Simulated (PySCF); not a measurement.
Run report: B2PH5, excited-state calculation

System: B2PH5, SMILES BPB.
Method: TDDFT PBE0/def2-SVPD, vertical, gas phase, core orbitals frozen in the response (PySCF 2.14.0).

The geometry comes from this level: GFN2-xTB.

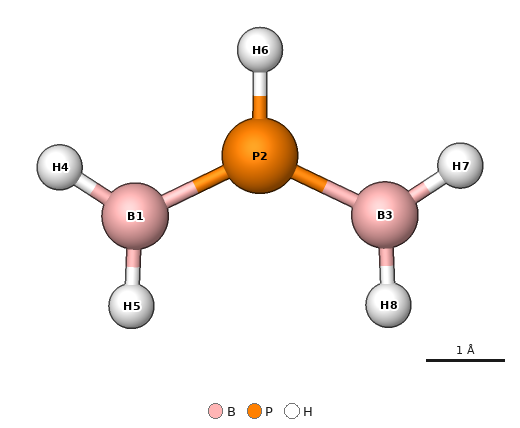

Figure 1. The structure (ball-and-stick view, seen on its broad side; atoms are numbered from 1 in the order of the input).

## The input
```
{"job": {"kind": "uv", "xc": "PBE0", "basis": "def2-SVPD", "nstates": 6, "ntriplets": 2}, "charge": 0, "multiplicity": 1}
B      1.517458     0.298164     0.545574
P      0.086022    -0.497608    -0.188955
B     -1.586554     0.135781    -0.342294
H      2.551594    -0.243998     0.587088
H      1.386279     1.378103     0.978023
H      0.291463    -1.766870    -0.676722
H     -2.429340    -0.505121    -0.835933
H     -1.807865     1.210961     0.064136
```

The first line tells a small driver script what to run in PySCF; the rest is the geometry in Å.

Command:
```bash
OMP_NUM_THREADS=1 python <driver script> task.json out
```

## The program's output
```
coarse grid: 6896 points
cycle   1  E = -393.6118618051  dE =  6.498e-02  |g| = 1.588e-01  |ddm| = 3.279e+00
cycle   2  E = -393.6164675680  dE = -4.606e-03  |g| = 1.289e-01  |ddm| = 6.758e-01
cycle   3  E = -393.6229035035  dE = -6.436e-03  |g| = 1.983e-02  |ddm| = 2.437e-01
cycle   4  E = -393.6230380219  dE = -1.345e-04  |g| = 6.586e-03  |ddm| = 4.656e-02
cycle   5  E = -393.6230524828  dE = -1.446e-05  |g| = 1.190e-03  |ddm| = 1.442e-02
cycle   6  E = -393.6230529930  dE = -5.102e-07  |g| = 2.916e-04  |ddm| = 2.525e-03
final grid: 61208 points
cycle   7  E = -393.6683476487  dE = -1.952e-05  |g| = 3.662e-03  |ddm| = 4.794e-02
cycle   8  E = -393.6683484044  dE = -7.556e-07  |g| = 3.370e-03  |ddm| = 1.169e-02
cycle   9  E = -393.6683522923  dE = -3.888e-06  |g| = 3.207e-04  |ddm| = 5.945e-03
cycle  10  E = -393.6683523358  dE = -4.351e-08  |g| = 4.827e-05  |ddm| = 6.111e-04
cycle  11  E = -393.6683523364  dE = -6.772e-10  |g| = 2.076e-05  |ddm| = 1.245e-04
```

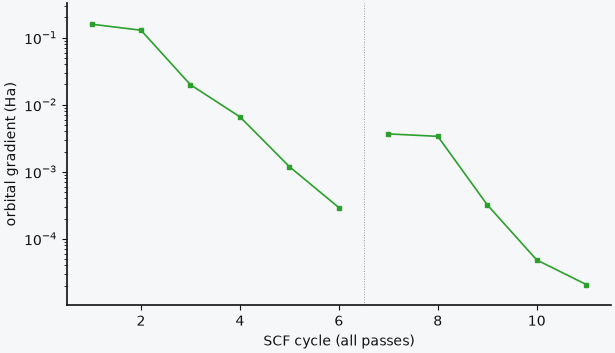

Figure 2. Convergence of the self-consistent field: orbital gradient against the SCF cycle. The dotted line marks the change from a coarse to the final integration grid. The first 6 cycles use a coarse grid, the final grid takes over at cycle 7, and the field converges after 11 cycles in all.

```
converged SCF energy = -393.6683523364

Static polarisability (au): isotropic 60.347, principal 42.562 54.050 84.430

Singlet excitations
state   eV       nm        f      main configurations
  1   4.6250    268.1   0.27784   H->L 0.97
  2   5.3842    230.3   0.00295   H-1->L 0.99
  3   5.6181    220.7   0.00000   H-2->L 0.98
  4   6.1530    201.5   0.00090   H-3->L 0.96
  5   6.7745    183.0   0.08913   H->L+1 0.96
  6   7.0559    175.7   0.05211   H->L+2 0.69, H->L+3 0.29

Triplet excitations (Tamm-Dancoff, eV): 2.9303 4.7975
```

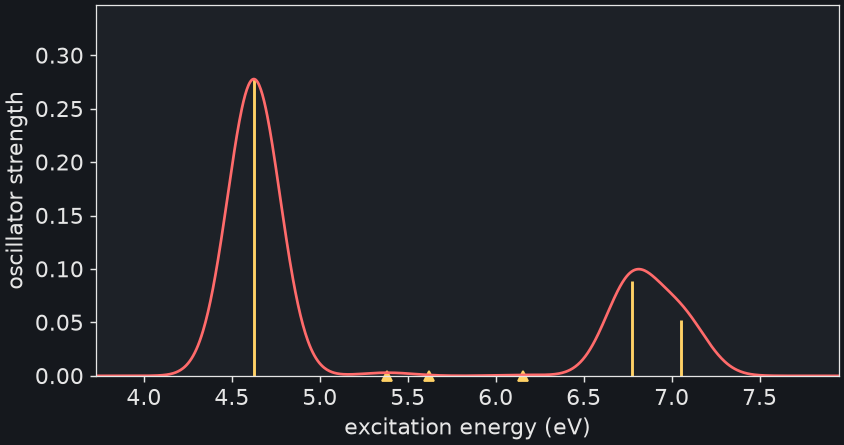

Figure 3. Computed excitations as sticks (degenerate states added up, dark ones marked on the axis), with a Gaussian envelope of 0.35 eV full width at half maximum, scaled to the tallest. Of the 6 states the lowest lies at 4.62 eV (f = 0.278); the strongest line is at 4.62 eV, or 268 nm (f = 0.278).

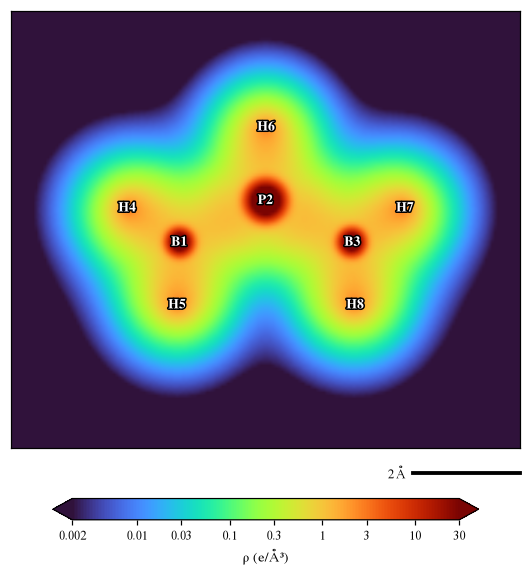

Figure 4. Electron density on the molecular plane. B–P (1.79 Å): ρ is about 1.1 e/Å³ halfway. B–H (1.17 Å): ρ at the midpoint is about 1.3 e/Å³. P–H (1.38 Å): ρ at the midpoint is about 1.1 e/Å³.

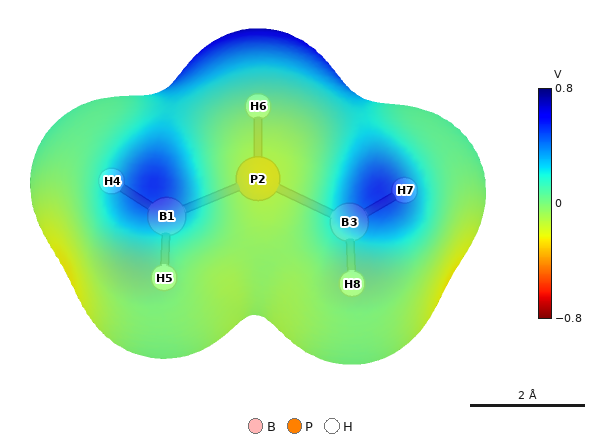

Figure 5. The molecular electrostatic potential painted on the density surface at 0.001 e/bohr³, seen at a tilt; the colour scale runs from red (negative) to blue (positive).

## Results in brief

```csv
quantity,value
outcome,converged
total energy,−393.668352 hartree
HOMO,−7.67 eV
LUMO,−2.50 eV
dipole moment,0.80 D
mean polarisability,60.35 a.u.
lowest singlet excitation,4.62 eV
hardware,"1 CPU thread, shared host"
wall time,4.7 s
peak memory,0.44 GiB
```

Hardware: one thread of Arm Neoverse V2. The machine was shared with other jobs.
